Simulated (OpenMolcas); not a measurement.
# HBr (hydrogen bromide): a chain of runs

We compute a series of 15 runs (HF/ANO-R0, CASSCF(8,5)/ANO-R1, DMRG(8,5)/ANO-R1, CASPT2[IPEA 0](7,5)/ANO-R1, MC-PDFT[ftBLYP](8,5)/ANO-R1, CASPT2(8,5)/ANO-R1, CASPT2[IPEA 0.5](8,5)/ANO-R1, MC-PDFT[tBLYP](8,5)/ANO-R1, and more) of BrH. 

The calculation is run with OpenMolcas 26.06.

1 further run of the same task is left out (set aside as unsound or not needed).

## (1) The molecule

HBr has 2 atoms, charge 0, and is taken as a singlet. As SMILES, `Br`. The shape is that of a PBE0-D4/def2-TZVP optimisation.

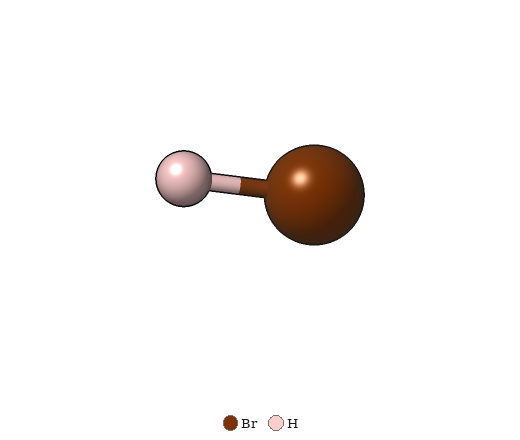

Viewed from a chosen angle; bromine brown, hydrogen pink.

## (2) The energy at HF/ANO-R0 (sfX2C) (run 1)

Contents of step1.input:

```
>>> EXPORT MOLCAS_PRINT=2

&GATEWAY
  XBAS
  Br.ANO-R0
  H.ANO-R0
  End of Basis
  ZMAT
  Br1
  H2 1 1.420474
  End of ZMAT
  Finite
  RX2C

&SEWARD

&SCF
  PrOrbitals
  1 1
```

Run with:

```console
$ export MOLCAS_MEM=1860
$ pymolcas step1.input > step1.log
```

The log of the run, shortened:

```text
--- Start Module: gateway ---
[...]
--- Stop Module: gateway /rc=_RC_ALL_IS_WELL_ ---
--- Start Module: seward ---
[...]
      Basis functions           19
--- Stop Module: seward /rc=_RC_ALL_IS_WELL_ ---
--- Start Module: scf ---
[...]
       Convergence after   7 Iterations
[...]
::    Total SCF energy                              -2604.9506765061
[...]
      Total spin, S                                     0.0000000000
[...]
      Total electronic charge=   36.000000
      Total            charge=   -0.000000
[...]
      Dipole Moment (debye):
      Origin of the operator (angstrom)=    0.0000    0.0000    0.0179
                   X= -2.9837E-14               Y= -4.1092E-15               Z=  9.9186E-01           Total=  9.9186E-01
      Quadrupole Moment (debye*angstrom):
[...]
--- Stop Module: scf /rc=_RC_ALL_IS_WELL_ ---
[...]
```

It took 1.8 s on 1 thread of Arm Neoverse V2, shared host; peak memory 0.37 GiB.

## (3) The excited states at CASSCF(8,5)/ANO-R1 (sfX2C, 4 states averaged) (run 2)

Contents of step2.input:

```
&GATEWAY
XBAS
Br.ANO-R0
H.ANO-R0
End of Basis
ZMAT
Br1
H2 1 1.420474
End of ZMAT
FINITE
RX2C
&SEWARD
&RASSCF
FILEORB=$CurrDir/step1.ScfOrb
SPIN=1
NACTEL=8 0 0
INACTIVE=14
RAS2=5
CIROOT=4 4 1
ORBLISTING=Nothing
>>> COPY $Project.RunFile RUNFIL1
>>> COPY $Project.RasOrb INPORB
&GATEWAY
XBAS
Br.ANO-R1
H.ANO-R1
End of Basis
ZMAT
Br1
H2 1 1.420474
End of ZMAT
FINITE
RX2C
&SEWARD
>>> COPY $Project.RunFile RUNFIL2
&EXPBAS
&RASSCF
FILEORB=$Project.ExpOrb
SPIN=1
NACTEL=8 0 0
INACTIVE=14
RAS2=5
CIROOT=4 4 1
ORBLISTING=Few
```

Run with:

```console
$ export MOLCAS_MEM=1860
$ pymolcas step2.input > step2.log
```

The log of the run, shortened:

```text
--- Start Module: gateway ---
[...]
--- Stop Module: gateway /rc=_RC_ALL_IS_WELL_ ---
[...]
      Basis functions           19
[...]
      Number of active orbitals                  5
[...]
      Spin quantum number                      0.0
[...]
      Active orbitals                            5
[...]
      Number of CSFs                            15
[...]
      Number of root(s) required                 4
[...]
      Convergence after  4 iterations
[...]
      printout of CI-coefficients larger than  0.05 for root  1
      energy=   -2604.961127
      conf/sym  11111     Coeff  Weight
             1  22220   0.96688 0.93485
             7  2u22d   0.24047 0.05783
            13  20222  -0.07172 0.00514
[...]
      Natural orbitals and occupation numbers for root  1
      sym 1:   1.999086   1.978672   1.999366   1.999366   0.023510
      Natural orbitals and occupation numbers for root  2
      sym 1:   2.000000   2.000000   1.000000   2.000000   1.000000
      Natural orbitals and occupation numbers for root  3
      sym 1:   2.000000   2.000000   2.000000   1.000000   1.000000
[...]
::    RASSCF root number  1 Total energy:  -2604.96112735
::    RASSCF root number  2 Total energy:  -2604.73837867
[...]
      Basis functions           44
[...]
--- Start Module: expbas ---
[...]
--- Stop Module: expbas /rc=_RC_ALL_IS_WELL_ ---
[...]
      Convergence after 14 iterations
[...]
      Natural orbitals and occupation numbers for root  1
      sym 1:   1.999620   1.993364   1.999593   1.999593   0.007831
      Natural orbitals and occupation numbers for root  2
      sym 1:   2.000000   2.000000   1.000000   2.000000   1.000000
      Natural orbitals and occupation numbers for root  3
      sym 1:   2.000000   2.000000   2.000000   1.000000   1.000000
      Natural orbitals and occupation numbers for root  4
      sym 1:   1.999898   1.120361   1.999943   1.999943   0.879853
      ************************************************************************************************************************
      *                                                    Final results                                                     *
[...]
::    RASSCF root number  1 Total energy:  -2605.09490098
::    RASSCF root number  2 Total energy:  -2604.84216576
::    RASSCF root number  3 Total energy:  -2604.84216576
::    RASSCF root number  4 Total energy:  -2604.64158621
[...]
      Total electronic charge=   36.000000
      Total            charge=   -0.000000
[...]
```

It took 6.6 s on 1 thread of Arm Neoverse V2, shared host; peak memory 0.38 GiB.

The roots found:

```csv
excited state,energy (eV)
1,6.877
2,6.877
3,12.335
```

Run 3 isn't shown in full; the table further down has it.

## (4) The doublet cation: the excited states at CASPT2[IPEA 0](7,5)/ANO-R1 (sfX2C, ipea shift 0 Eh, pt2 variant SS, real shift 0.1 Eh, 4 states averaged) (run 4)

Contents of step4.input:

```
&GATEWAY
Coord
2
angstrom
Br      -0.603220       0.217960      -0.305050
H        0.603220      -0.217960       0.305050
Basis
ANO-R1
Group
NoSym
&SEWARD
&RASSCF
FileOrb
$CurrDir/step2.RasOrb
Spin
2
Nactel
7 0 0
Inactive
14
Ras2
5
CIRoot
4 4 1
OrbListing
Few
&CASPT2
Multistate
all
NoMultistate
IPEA
0
Shift
0.1
```

Run with:

```console
$ export MOLCAS_MEM=1860
$ pymolcas step4.input > step4.log
```

The log of the run, shortened:

```text
--- Start Module: gateway ---
[...]
--- Stop Module: gateway /rc=_RC_ALL_IS_WELL_ ---
[...]
      Basis functions           44
[...]
--- Start Module: rasscf ---
[...]
      Number of active orbitals                  5
[...]
      Spin quantum number                      0.5
[...]
      Active orbitals                            5
[...]
      Number of CSFs                            40
[...]
      Number of root(s) required                 4
[...]
      Convergence after 11 iterations
[...]
      printout of CI-coefficients larger than  0.05 for root  1
      energy=   -2604.715208
      conf/sym  11111     Coeff  Weight
             7  2u220  -0.99249 0.98504
            33  2u022   0.10421 0.01086
[...]
      Natural orbitals and occupation numbers for root  1
      sym 1:   1.998451   1.000000   1.976465   1.999418   0.025666
      Natural orbitals and occupation numbers for root  2
      sym 1:   1.998451   1.999418   1.976465   1.000000   0.025666
      Natural orbitals and occupation numbers for root  3
      sym 1:   1.988632   1.998311   1.000597   1.998311   0.014148
      Natural orbitals and occupation numbers for root  4
      sym 1:   2.000000   1.000001   2.000000   1.000000   0.999999
      ************************************************************************************************************************
      *                                                    Final results                                                     *
[...]
::    RASSCF root number  1 Total energy:  -2604.71520779
::    RASSCF root number  2 Total energy:  -2604.71520777
[...]
      Total electronic charge=   35.000000
      Total            charge=    1.000000
[...]
      Dipole Moment (debye):
      Origin of the operator (angstrom)=   -0.5880    0.2125   -0.2974
                   X= -6.2734E-01               Y=  2.2668E-01               Z= -3.1725E-01           Total=  7.3864E-01
      Center of Charge (angstrom)
[...]
--- Stop Module: rasscf /rc=_RC_ALL_IS_WELL_ ---
[...]
--- Start Module: caspt2 ---
[...]
::    CASPT2 Root  1     Total energy:  -2604.81509577
::    CASPT2 Root  2     Total energy:  -2604.81509578
::    CASPT2 Root  3     Total energy:  -2604.66291668
::    CASPT2 Root  4     Total energy:  -2604.51340722
[...]
--- Stop Module: caspt2 /rc=_RC_ALL_IS_WELL_ ---
[...]
```

It took 4.8 s on 1 thread of Arm Neoverse V2, shared host; peak memory 0.41 GiB.

The roots found:

```csv
excited state,energy (eV)
1,4.141
2,8.209
```

Runs 5 to 14 aren't shown in full; the table further down has their settings and results.

(Part 1 of 2 ends here.)
